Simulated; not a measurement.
# interstitial B in Na: molecular dynamics

The plan is to see whether the interstitial stays in its void or moves on. The start is relaxed first. Runs: 200 steps of 1 fs under a Nosé-Hoover thermostat at 1200 K; 280 steps of 1.5 fs under a Langevin thermostat at 1680 K. The host cell (bcc) has 16 atoms; the extra atom is the last.

Program: an electronic-structure code. Level of theory: DFT PBE, plane waves, PAW, scalar-relativistic, no spin polarisation. These are calculated values, not measurements.

## 1. Starting point

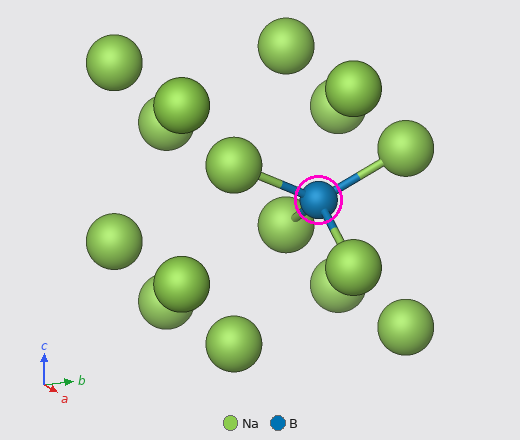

The starting structure, seen slightly off an axis (sodium green, boron blue). Each atom of the cell is drawn once, at one copy chosen for all pictures, so bonds across the cell's faces may be missing. Ringed: B17.

Coordinates:

```
Na B
1.0
     8.46000    0.00000    0.00000
     0.00000    8.46000    0.00000
     0.00000    0.00000    8.46000
Na B
16 1
Direct
  0.00000 0.00000 0.00000
  0.50000 0.00000 0.00000
  0.00000 0.50000 0.00000
  0.00000 0.00000 0.50000
  0.25000 0.25000 0.25000
  0.50000 0.50000 0.00000
  0.50000 0.00000 0.50000
  0.75000 0.25000 0.25000
  0.00000 0.50000 0.50000
  0.25000 0.75000 0.25000
  0.25000 0.25000 0.75000
  0.50000 0.50000 0.50000
  0.75000 0.75000 0.25000
  0.75000 0.25000 0.75000
  0.25000 0.75000 0.75000
  0.75000 0.75000 0.75000
  0.99258 0.74981 0.87726
```

## 2. Relaxing the start

input.yaml reads:

```yaml
accuracy: low
crystal:
  lattice:
    - [8.46, 0.0, 0.0]
    - [0.0, 8.46, 0.0]
    - [0.0, 0.0, 8.46]
  atoms:
    - { symbol: Na, position: [0.0, 0.0, 0.0] }
    - { symbol: Na, position: [0.5, 0.0, 0.0] }
    - { symbol: Na, position: [0.0, 0.5, 0.0] }
    - { symbol: Na, position: [0.0, 0.0, 0.5] }
    - { symbol: Na, position: [0.25, 0.25, 0.25] }
    - { symbol: Na, position: [0.5, 0.5, 0.0] }
    - { symbol: Na, position: [0.5, 0.0, 0.5] }
    - { symbol: Na, position: [0.75, 0.25, 0.25] }
    - { symbol: Na, position: [0.0, 0.5, 0.5] }
    - { symbol: Na, position: [0.25, 0.75, 0.25] }
    - { symbol: Na, position: [0.25, 0.25, 0.75] }
    - { symbol: Na, position: [0.5, 0.5, 0.5] }
    - { symbol: Na, position: [0.75, 0.75, 0.25] }
    - { symbol: Na, position: [0.75, 0.25, 0.75] }
    - { symbol: Na, position: [0.25, 0.75, 0.75] }
    - { symbol: Na, position: [0.75, 0.75, 0.75] }
    - { symbol: B, position: [-0.0074216, 0.7498073, 0.8772628] }
basis:
  ecutwfc: 420.0
kpoints:
  mp_grid: { grid: [2, 2, 2] }
hamiltonian:
  xc: pbe
scf:
  occupations: { method: fermi_dirac, width: 0.15 }
  lower_state_search: "off"
relax:
  f_tol: 0.08
  max_steps: 25
  adjacent_minimum: "off"
output:
  write_density: true
  write_potential: true
  elf: true
  volumetric_format: npy
```

Started as:

```
$ dft run input.yaml --threads 2 --pin off --max-ram 5120MiB --backend cpu --events-out ev --progress --plain --runs-dir out
```

Log, shortened:

```text
Warning: RAYON_NUM_THREADS=2 ignored (pool sized by the plan → 2); use --threads N
band count auto-derived: 94 (N_el = 147.0; filled up to band 74; 91 by the electrons, moments and atoms)
[...]
Pseudopotentials: kind: paw
Pseudopotential: Na, paw, valence charge 9, recommended cutoff 420 eV (normal), Na.paw
Pseudopotential: B, paw, valence charge 3, recommended cutoff 420 eV (normal), B.paw
Functional definition: PBE
[...]
Crystal: 17 atoms, lattice volume = 605.496 Å³
Basis set: ecut = 420 eV, 11753 PW (Γ), exchange–correlation on 120×120×120 points (8 copies of the dense FFT grid, shifted against one another)
Bands: 94, of which v1, the nominal top of the filled ones, is band 74 counted from 1 (73 counted from 0)
[...]
k-points: 8
[...]
SCF iter   1: F=—  HF=-23934.984593 eV  |F-HF|=—  |Δ(HF+E_count)|=         —  Δρ=1.11e-3  dr2=3.08e-2  ethr=1.77e-3  ⟨swp⟩=9.9  Hψ=3127  notcnv=0
[...]
relax step   1: F+E_penalty+E_count = -23934.97632057 eV  Δ(F+E_penalty+E_count) = +0.000e0 eV  max|allowed force component| = 7.852e-1 eV/Å  Δτ_max = 0.0000 Å  (6 SCF iters, dr2 threshold 1.00e-4 eV, accepted)
[...]
relax step   3: F+E_penalty+E_count = -23935.43379922 eV  Δ(F+E_penalty+E_count) = -1.680e-1 eV  max|allowed force component| = 1.503e-1 eV/Å  Δτ_max = 0.2000 Å  (7 SCF iters, accepted)
[...]
relax step   4: F+E_penalty+E_count = -23935.56873256 eV  Δ(F+E_penalty+E_count) = -1.349e-1 eV  max|allowed force component| = 9.790e-2 eV/Å  Δτ_max = 0.2000 Å  (7 SCF iters, accepted)
[...]
SCF iter   7: F=—  HF=-23935.657763 eV  |F-HF|=—  |Δ(HF+E_count)|=   9.43e-8  Δρ=3.10e-6  dr2=2.15e-7  ethr=2.30e-9  ⟨swp⟩=2.0  Hψ=837  notcnv=0
```

## 3. The log goes on: start relaxed

The log, continued:

```text
SCF iter   8: F=-23935.657763 eV  HF=-23935.657763 eV  |F-HF|=6.43e-9  |Δ(HF+E_count)|=   1.86e-8  Δρ=9.06e-7  dr2=1.49e-8  ethr=6.80e-11  ⟨swp⟩=7.9  Hψ=3942  notcnv=0
SCF 5 converged in 8 iterations: F = -23935.657763 eV  dr2 = 1.49e-8
relax step   5: F+E_penalty+E_count = -23935.65776333 eV  Δ(F+E_penalty+E_count) = -8.903e-2 eV  max|allowed force component| = 3.972e-2 eV/Å  Δτ_max = 0.2000 Å  (8 SCF iters, accepted)
NSCF: frozen V_eff on 8 k-points
the band table was solved once a step of the walk had ended and its energy, with any forces and stress, was formed, with the checks that follow a solve (2938 applications of the Hamiltonian). They found nothing against the state; the energy, forces and stress were not computed again (output.eigenvalues in the input reference)
SCF converged after 8 iterations
Free energy (F): -23935.657763 eV
Harris-Foulkes:  -23935.657763 eV  (|F-HF|=6.43e-9)
Internal energy: -23935.005115 eV  (E = F + TS)
E sigma→0 (E₀):  -23935.331439 eV
Entropy (-TS):   -0.652648 eV (-38.391 meV/atom)
Fermi energy:    1.654389 eV
--- Per-component energies (eV) ---
  E_band       = -3853.123296
  E_kinetic    = 1960.925754
  E_local      = -23257.570311  (includes V_loc(G=0)·N_el)
  E_nonlocal   = 1856.196026
  E_hartree    = 8525.137995
  E_xc         = -642.398482
  E_vxc        = -822.114527  (∫ρ·V_xc dr)
  E_paw        = -4288.862673  (= ΣΔE_a)
  E_vpaw       = -640.837640  (= ΣTr[D̂ρ^β])
  E_aug_tail   = -0.000504  (compensation charges beyond the density's cutoff)
  E_ewald      = -8088.432920
  E_smearing   = -0.652648  (= −TS)
  E_closure    = -0.000000  (closes the sum)
  Σ components = -23935.657763   (vs F -23935.657763, Δ=0.00e0)
--- Forces (eV/Å), atoms counted from 1 ---
  atom   1  Na     0.00081330     0.01858335     0.00300085
  atom   2  Na     0.00044634     0.00667836     0.00627001
  atom   3  Na     0.00082851    -0.01906885     0.00323681
  atom   4  Na     0.00016671    -0.01433175     0.02067240
  atom   5  Na    -0.00543368     0.00000477     0.00731018
  atom   6  Na     0.00044604    -0.00670482     0.00627339
  atom   7  Na     0.00002538    -0.00084467    -0.00450257
  atom   8  Na     0.00433658     0.00000497     0.00709931
  atom   9  Na     0.00016562     0.01428455     0.02063972
  atom  10  Na    -0.02719030     0.00000472    -0.00835805
  atom  11  Na     0.00772601     0.00001029    -0.01168107
  atom  12  Na     0.00002686     0.00081274    -0.00449935
  atom  13  Na     0.02391653     0.00000472    -0.00500054
  atom  14  Na    -0.00890140     0.00000970    -0.01163556
  atom  15  Na     0.02355037     0.00002796     0.00496768
  atom  16  Na    -0.03971529     0.00004229    -0.00247462
  atom  17  B      0.01879121     0.00048163    -0.03132297
  max |Σ_I F_I| component: 4.36e-6 eV/Å
--- Band table (eV; the first three rows and the last of 8) ---
  k-point 0: bands = ["-51.3340", "-51.3337", "-51.3116", "-51.3112", "-51.3001", "-51.2990", "-51.2643", "-51.2637", "-51.2573", "-51.2571", "-51.1355", "-51.1300", "-50.9093", "-50.9027", "-50.8834", "-50.8824", "-23.2608", "-23.2584", "-23.2568", "-23.2558", "-23.2547", "-23.2487", "-23.2453", "-23.2410", "-23.2401", "-23.2361", "-23.2253", "-23.2212", "-23.2201", "-23.2197", "-23.2190", "-23.2172", "-23.2135", "-23.2129", "-23.1946", "-23.1898", "-23.1893", "-23.1884", "-23.1816", "-23.1788", "-23.1777", "-23.1764", "-23.1763", "-23.1748", "-23.1743", "-23.1704", "-23.0737", "-23.0684", "-23.0628", "-23.0603", "-23.0318", "-23.0224", "-22.8496", "-22.8421", "-22.8404", "-22.8336", "-22.8236", "-22.8179", "-22.8140", "-22.8126", "-22.8105", "-22.8005", "-22.7970", "-22.7806", "-3.8411", "-1.1443", "0.3286", "0.3787", "0.3866", "0.6362", "0.6933", "1.4390", "1.6419", "1.7253", "1.7660", "2.5202", "2.5911", "2.6182", "2.6499", "2.7371", "2.7640", "2.9619", "2.9639", "3.8029", "3.9183", "3.9542", "4.0569", "4.4930", "4.5692", "4.8042", "5.1126", "5.5938", "5.8278", "6.0443"]
  k-point 1: bands = ["-51.3340", "-51.3337", "-51.3116", "-51.3112", "-51.3001", "-51.2990", "-51.2643", "-51.2637", "-51.2573", "-51.2571", "-51.1355", "-51.1300", "-50.9093", "-50.9027", "-50.8834", "-50.8824", "-23.2606", "-23.2582", "-23.2568", "-23.2559", "-23.2545", "-23.2487", "-23.2454", "-23.2411", "-23.2401", "-23.2361", "-23.2253", "-23.2213", "-23.2201", "-23.2197", "-23.2189", "-23.2173", "-23.2135", "-23.2129", "-23.1945", "-23.1899", "-23.1893", "-23.1885", "-23.1818", "-23.1788", "-23.1777", "-23.1764", "-23.1763", "-23.1748", "-23.1743", "-23.1704", "-23.0737", "-23.0684", "-23.0628", "-23.0603", "-23.0318", "-23.0223", "-22.8496", "-22.8421", "-22.8403", "-22.8336", "-22.8236", "-22.8179", "-22.8140", "-22.8126", "-22.8105", "-22.8006", "-22.7970", "-22.7806", "-3.8285", "-0.9445", "-0.5013", "0.6100", "0.6229", "0.7948", "1.1077", "1.2102", "1.2327", "1.2360", "2.1186", "2.1437", "2.3133", "2.3435", "3.0592", "3.0674", "3.0892", "3.1498", "3.4879", "3.4937", "4.0170", "4.4527", "4.5650", "4.5850", "5.1778", "5.2574", "5.2637", "5.2966", "5.5801", "5.6204"]
  k-point 2: bands = ["-51.3340", "-51.3337", "-51.3116", "-51.3112", "-51.3001", "-51.2990", "-51.2643", "-51.2637", "-51.2574", "-51.2570", "-51.1355", "-51.1300", "-50.9093", "-50.9027", "-50.8834", "-50.8824", "-23.2600", "-23.2583", "-23.2568", "-23.2557", "-23.2548", "-23.2494", "-23.2443", "-23.2414", "-23.2398", "-23.2375", "-23.2245", "-23.2219", "-23.2203", "-23.2196", "-23.2188", "-23.2173", "-23.2135", "-23.2127", "-23.1929", "-23.1914", "-23.1896", "-23.1882", "-23.1813", "-23.1789", "-23.1786", "-23.1764", "-23.1761", "-23.1755", "-23.1738", "-23.1697", "-23.0737", "-23.0684", "-23.0628", "-23.0603", "-23.0317", "-23.0223", "-22.8496", "-22.8421", "-22.8404", "-22.8337", "-22.8234", "-22.8182", "-22.8127", "-22.8125", "-22.8109", "-22.8000", "-22.7987", "-22.7802", "-3.8268", "-1.0016", "-0.4053", "0.5764", "0.6315", "0.8124", "1.1421", "1.1781", "1.1801", "1.2279", "2.0378", "2.2103", "2.3003", "2.3376", "2.9846", "3.0009", "3.2494", "3.3497", "3.3742", "3.4606", "3.9195", "4.3798", "4.4721", "4.7434", "5.2134", "5.2477", "5.2601", "5.3001", "5.6727", "5.7418"]
  k-point 7: bands = ["-51.3340", "-51.3337", "-51.3116", "-51.3112", "-51.3001", "-51.2990", "-51.2643", "-51.2637", "-51.2574", "-51.2570", "-51.1354", "-51.1300", "-50.9093", "-50.9027", "-50.8834", "-50.8824", "-23.2599", "-23.2581", "-23.2568", "-23.2557", "-23.2546", "-23.2494", "-23.2443", "-23.2412", "-23.2399", "-23.2367", "-23.2251", "-23.2218", "-23.2207", "-23.2201", "-23.2186", "-23.2173", "-23.2141", "-23.2118", "-23.1913", "-23.1909", "-23.1901", "-23.1898", "-23.1809", "-23.1801", "-23.1787", "-23.1763", "-23.1756", "-23.1754", "-23.1747", "-23.1690", "-23.0735", "-23.0684", "-23.0628", "-23.0605", "-23.0317", "-23.0224", "-22.8495", "-22.8422", "-22.8404", "-22.8337", "-22.8234", "-22.8181", "-22.8135", "-22.8127", "-22.8084", "-22.8019", "-22.7987", "-22.7800", "-3.8066", "-0.1301", "-0.1083", "-0.0454", "0.0809", "0.1061", "0.1711", "0.1880", "1.9276", "2.0213", "2.0302", "2.0825", "3.8437", "3.9102", "3.9458", "3.9468", "3.9603", "3.9653", "3.9799", "4.0000", "4.0408", "4.0535", "4.0981", "4.1060", "4.3363", "4.4563", "4.7445", "4.8401", "4.8513", "4.8607"]
--- Relaxed structure (5 steps of the walk, 5 accepted, 0 SCFs on fresh bases) ---
  F+E_penalty+E_count = -23935.65776333 eV   max|allowed force component| = 3.972e-2 eV/Å
  atoms:
    - { symbol: Na, position: [-0.0003880241552840029, 0.04593577245842225, -0.01825634401793546] }
    - { symbol: Na, position: [0.49961127945815725, 0.0296515452455914, 0.021260137530638275] }
    - { symbol: Na, position: [-0.00039317586512444436, 0.45401760086579723, -0.01828125151262191] }
    - { symbol: Na, position: [-0.0004945967630112775, -0.03476432032725253, 0.5554685460725055] }
    - { symbol: Na, position: [0.2292472145565397, 0.25000245337184557, 0.28803438752368354] }
    - { symbol: Na, position: [0.4996115822956715, 0.4703349706306767, 0.021239959239314946] }
    - { symbol: Na, position: [0.4996061513912002, -0.028449103343377417, 0.46317698447994854] }
    - { symbol: Na, position: [0.7702041284690349, 0.25000127331944827, 0.2880972482348609] }
    - { symbol: Na, position: [-0.0004944986180630576, 0.5347714087728876, 0.5555179629593601] }
    - { symbol: Na, position: [0.2073321707973056, 0.749971581739101, 0.18562887109434276] }
    - { symbol: Na, position: [0.28269794041520696, 0.2499809649067362, 0.7234852639796343] }
    - { symbol: Na, position: [0.49960688955876403, 0.5284370438518782, 0.4631901089263902] }
    - { symbol: Na, position: [0.7919947469652323, 0.74997382636035, 0.1852162978794193] }
    - { symbol: Na, position: [0.7167418824223113, 0.2499790380985085, 0.7235460680753443] }
    - { symbol: Na, position: [0.28064250613994157, 0.7500022189943111, 0.7685751495107422] }
    - { symbol: Na, position: [0.7183614018430418, 0.750000353454604, 0.7684683299129756] }
    - { symbol: B, position: [-0.0013091989109241494, 0.7499606716004722, 0.9028950801113969] }
```

Run time: 47 s. Hardware: 2 threads of Arm Neoverse V2, shared host; peak memory 1 GiB.

Step by step:

```
step  energy from step 1 (eV/cell)  largest force component (eV/Å)
   1                        0.0000                          0.7852
   2                       -0.2894                          0.2895
   3                       -0.4575                          0.1503
   4                       -0.5924                          0.0979
   5                       -0.6814                          0.0397
```

Step 1 is the start.

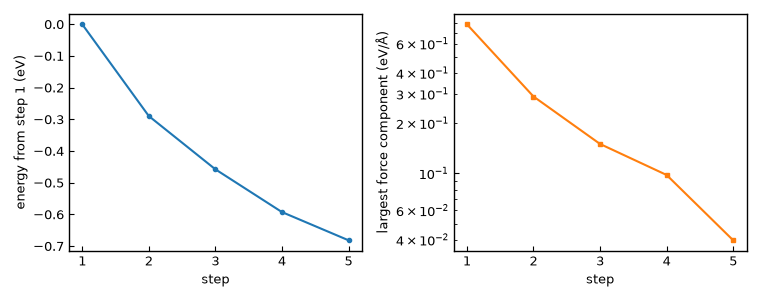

How energy and force went from step to step.

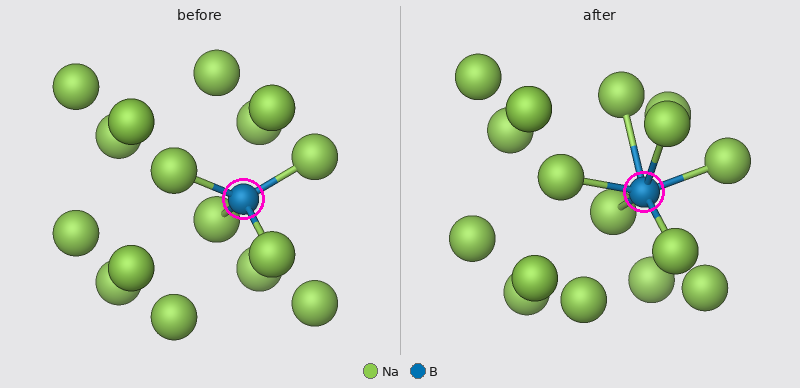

The structure before (left) and after (right), drawn at the same scale. Each atom of the cell is drawn once, at one copy chosen for all pictures, so bonds across the cell's faces may be missing.

The largest move, 0.65 Å, is shared by several atoms, Na10 among them.

## 4. Run 1

200 steps of 1 fs under a Nosé-Hoover thermostat at 1200 K, from the relaxed start.

input.yaml reads:

```yaml
accuracy: low
crystal:
  lattice:
    - [8.46, 0.0, 0.0]
    - [0.0, 8.46, 0.0]
    - [0.0, 0.0, 8.46]
  atoms:
    - { symbol: Na, position: [-0.00038802, 0.04593577, -0.01825634] }
    - { symbol: Na, position: [0.49961128, 0.02965155, 0.02126014] }
    - { symbol: Na, position: [-0.00039318, 0.4540176, -0.01828125] }
    - { symbol: Na, position: [-0.0004946, -0.03476432, 0.55546855] }
    - { symbol: Na, position: [0.22924721, 0.25000245, 0.28803439] }
    - { symbol: Na, position: [0.49961158, 0.47033497, 0.02123996] }
    - { symbol: Na, position: [0.49960615, -0.0284491, 0.46317698] }
    - { symbol: Na, position: [0.77020413, 0.25000127, 0.28809725] }
    - { symbol: Na, position: [-0.0004945, 0.53477141, 0.55551796] }
    - { symbol: Na, position: [0.20733217, 0.74997158, 0.18562887] }
    - { symbol: Na, position: [0.28269794, 0.24998096, 0.72348526] }
    - { symbol: Na, position: [0.49960689, 0.52843704, 0.46319011] }
    - { symbol: Na, position: [0.79199475, 0.74997383, 0.1852163] }
    - { symbol: Na, position: [0.71674188, 0.24997904, 0.72354607] }
    - { symbol: Na, position: [0.28064251, 0.75000222, 0.76857515] }
    - { symbol: Na, position: [0.7183614, 0.75000035, 0.76846833] }
    - { symbol: B, position: [-0.0013092, 0.74996067, 0.90289508] }
basis:
  ecutwfc: 420.0
kpoints:
  mp_grid: { grid: [2, 2, 2] }
hamiltonian:
  xc: pbe
scf:
  occupations: { method: fermi_dirac, width: 0.15 }
  lower_state_search: "off"
md:
  timestep: 1
  n_steps: 200
  ensemble: nvt_nose_hoover
  temperature: 1200.0
  initial_velocities: maxwell_boltzmann
  seed: 426423
  nose_hoover: { tau: 100.0, chain_length: 1 }
```

Started as:

```
$ dft run input.yaml --threads 2 --pin off --max-ram 5120MiB --backend cpu --events-out ev --progress --plain --runs-dir out
```

Log, shortened:

```text
Warning: md: disabling space-group detection — thermal motion breaks the input geometry's symmetry, so no spatial operation reduces the k-mesh or symmetrises the density; time reversal is kept, so that k and −k are solved as one point where they differ and the mesh holds both, and exact [...]
Warning: RAYON_NUM_THREADS=2 ignored (pool sized by the plan → 2); use --threads N
band count auto-derived: 94 (N_el = 147.0; filled up to band 74; 91 by the electrons, moments and atoms)
[...]
[... 2 set-up lines as earlier in the session ...]
[...]
md step    30: t =    30.00 fs  T =   877.1 K  F+E_penalty+E_count = -23934.98000955 eV  E_kin = 1.813991 eV  conserved = -23933.17584108 eV  (6 SCF iters)
[...]
md step    40: t =    40.00 fs  T =   725.8 K  F+E_penalty+E_count = -23934.65193292 eV  E_kin = 1.501039 eV  conserved = -23933.17583092 eV  (7 SCF iters)
md step    41: t =    41.00 fs  T =   711.1 K  F+E_penalty+E_count = -23934.61969709 eV  E_kin = 1.470760 eV  conserved = -23933.17582987 eV  (2 SCF iters)
md step    42: t =    42.00 fs  T =   696.6 K  F+E_penalty+E_count = -23934.58761441 eV  E_kin = 1.440714 eV  conserved = -23933.17582863 eV  (3 SCF iters)
```

## 5. The output, continued: dynamics from the start

The log, continued, shortened:

```text
md step    43: t =    43.00 fs  T =   682.2 K  F+E_penalty+E_count = -23934.55570314 eV  E_kin = 1.410917 eV  conserved = -23933.17582692 eV  (2 SCF iters)
[...]
md step    63: t =    63.00 fs  T =   447.4 K  F+E_penalty+E_count = -23934.01370267 eV  E_kin = 0.925283 eV  conserved = -23933.17575796 eV  (2 SCF iters)
[...]
  atom   4  Na     0.00221746     0.16623711    -0.46772925
  atom   5  Na    -0.16958832    -0.25782864     0.27034607
  atom   6  Na     0.05819029     0.18672330    -0.33478863
  atom   7  Na     0.15158909     0.12021025     0.00779297
  atom   8  Na     0.11332023    -0.25690734     0.00665938
[...]
--- MD trajectory: 200 steps, t = 0.0 → 200.0 fs ---
  final state: T = 1350.0 K   F+E_penalty+E_count = -23933.47627157 eV   E_kin = 2.792066 eV
  conserved energy: peak-to-peak 2.459e-4 eV (1.447e-5 eV/atom) over 200.0 fs
```

Wall time 17 min (2 threads of Arm Neoverse V2, shared host); peak memory 1.3 GiB.

[end of part 1 of 3]
